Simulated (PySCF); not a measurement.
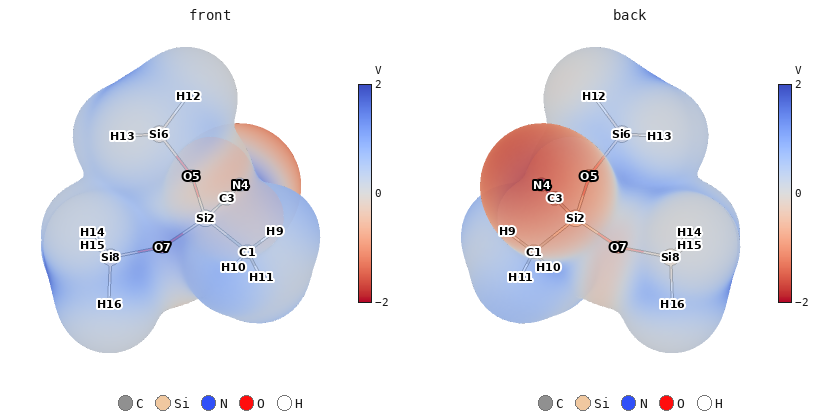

Figure. C₂H₈NO₂Si₃ (doublet). The molecular electrostatic potential painted on the density surface at 0.001 e/bohr³, seen from the front and from behind; the colour scale runs from red (negative) to blue (positive).

Geometry: GFN2-xTB.

All numbers below come from UKS B3LYP, pcH-1 on C H N O Si, non-relativistic, mean-field spin-orbit, GIAO (PySCF 2.14.0, density-fitted response routines).

```
atom    x (Å)    y (Å)    z (Å)
   C  -0.2859  -1.8162  -1.5656
  Si   0.0905  -0.1861  -0.7002
   C   0.4294   1.2034  -1.9093
   N   0.6829   2.0458  -2.6428
   O   1.4044  -0.3317   0.2287
  Si   2.3901   0.2498   1.3922
   O  -1.1632   0.3154   0.1901
  Si  -1.8497   0.7136   1.6067
   H   0.5940  -2.2101  -2.0634
   H  -0.6317  -2.5633  -0.8571
   H  -1.0610  -1.6832  -2.3138
   H   3.6822   0.4019   0.7414
   H   1.8039   1.4338   2.0055
   H  -0.9965   0.2403   2.6981
   H  -1.9597   2.1702   1.6004
   H  -3.1374   0.0255   1.5777
```

Question: Where is the surface potential most negative and most positive?

Answer: The most negative region (about −1.6 V) lies over N4, the most positive (about +1.4 V) over Si8. N4 is a likely acceptor of a hydrogen bond.

The PySCF run behind this (16 atoms in its input) took 2.1 min (wall time) on one thread of Arm Neoverse V1, with a peak memory of 1.1 GiB. The host was shared with other jobs.
